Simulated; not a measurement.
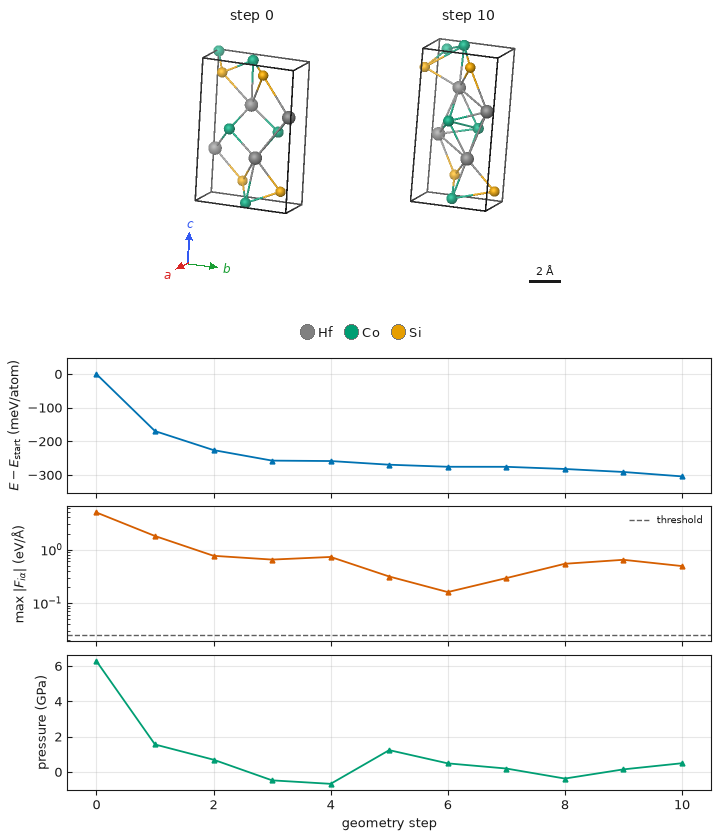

First and last geometry of a relaxation of solid HfCoSi (a generated structure, set up in P1) (coarse preliminary run), with the history of the run. A ball-and-stick model of the cell of the calculation, seen slightly off an axis.

The calculation used DFT PBE, scalar-relativistic, plane waves, PAW. (plane-wave cutoff 420 eV; k-point mesh 6 × 4 × 6; occupations gaussian; smearing width 0.2 eV; no spin polarisation; cell and atoms relaxed; force threshold 0.025 eV/Å; at most 60 steps)

> What do the curves and the structures tell?

The run was cut off at its time limit before the relaxation converged, so the last structure is only a point on the way. A Si atom moves most relative to the cell: 1.06 Å roughly along [0 −3 −1]. Largest moves by element: Si 1.06 Å, Hf 0.88 Å, Co 0.74 Å. Cell: a 3.523 → 3.738 Å (+6.1 %), b 6.150 → 5.092 Å (−17.2 %), c 9.271 → 9.960 Å (+7.4 %), α 94.9° → 92.7°, β 100.4° → 100.7°, γ 90.6° → 90.0°. Volume −5.5 %. Among the contacts that change: Co–Hf 4.436 → 2.739 Å, Co–Si 4.049 → 2.407 Å, Co–Hf 4.302 → 2.708 Å, Hf–Si 4.426 → 2.866 Å. New bonds form: Co–Co (3.28 → 2.48 Å), Co–Co (3.37 → 2.47 Å), Co–Hf (4.30 → 2.71 Å), Co–Hf (4.44 → 2.74 Å). Bond angles that change, for instance: Hf–Si–Co 129.9° → 79.7°, Si–Co–Si 109.3° → 64.5°, Hf–Si–Co 123.0° → 79.6°. The space group stays P1 (No. 1). After 10 geometry steps the energy has fallen by 304 meV per atom. Largest force component: 5 eV/Å at the start, 0.49 eV/Å at the end. Pressure: 6.28 GPa at the start and 0.50 GPa at the end.

Timing: the PBE cell relaxation behind this (12 atoms in its input) was stopped at its time limit after 9.7 min of wall time on 4 threads of Intel Xeon Platinum 8488C (Sapphire Rapids), with a peak memory of 1.8 GiB. Launch command: `dft run input.yaml --threads 4 --pin off --max-ram 8192MiB --backend cpu --events-out ev --progress --plain --runs-dir out`. The host was shared with other jobs. The program was a development build.
